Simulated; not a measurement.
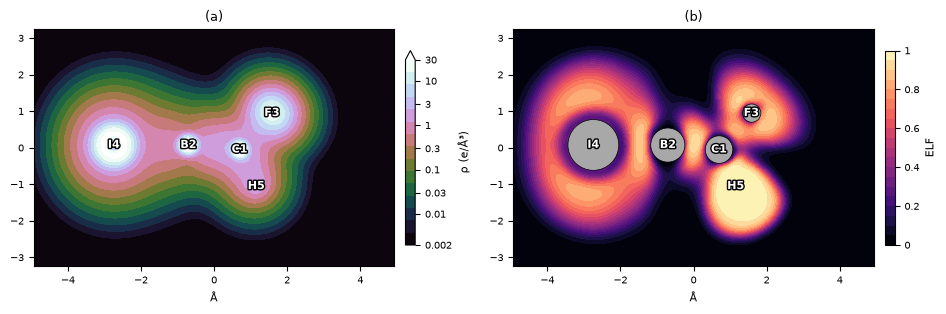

*CHBFI. (a) electron density; (b) ELF on the molecular plane. Grey discs cover the atomic cores in the ELF map.*

Geometry: PBE0-D3(BJ)/def2-SVP; core potentials replace the inner electrons of I.

The calculation used an electronic-structure code, isolated molecule in a Gaussian basis; Kohn-Sham density functional theory, functional PBE0.

Input file:

```
crystal:
  periodic: [false, false, false]
  atoms:
    - {symbol: C, position_ang: [-1.128191, -0.910381, -2.027469]}
    - {symbol: B, position_ang: [0.104556, -1.347113, -1.507485]}
    - {symbol: F, position_ang: [-1.320473, 0.069985, -2.919610]}
    - {symbol: I, position_ang: [1.797777, -2.096964, -0.659778]}
    - {symbol: H, position_ang: [-2.057438, -1.394618, -1.696263]}
basis:
  gaussian: {orbitals: def2-TZVPD}
magnetization: {spin_polarized: false}
hamiltonian: {xc: pbe0}
output: {forces: true, orbitals: {seedname: orbitals}}
```

Launched as:

```sh
dft run input.yaml --threads 1 --pin off --max-ram 2610MiB --events-out events.jsonl --progress --plain --runs-dir runs
```

What does the map show?

Answer.
- The plane passes through C, B, F, I and H nuclei.
- C–F (1.34 Å): ρ at the midpoint is about 2.3 e/Å³; the ELF peaks at about 0.85 between the atoms, as expected for a shared but strongly polarised pair.
- C–B (1.41 Å): the density is about 1.8 e/Å³ at the midpoint; the ELF peaks at about 0.95 between the atoms, as expected for localised, covalent bonding.
- B–I (2.04 Å): ρ at the midpoint is about 0.97 e/Å³; the ELF peaks at about 0.90 between the atoms; localised, covalent bonding.
- C–H (1.10 Å): ρ at the midpoint is about 2 e/Å³; the ELF climbs to about 1 towards the hydrogen, as it does in any bond to H; a covalent bond by its length.
- The ELF also peaks beside I4 and F3, away from the bonds: lone-pair regions.

The run behind this (5 atoms in its input) took 6 s of wall time on one thread of Arm Neoverse V2. The host was shared with other jobs. The program was a development build.
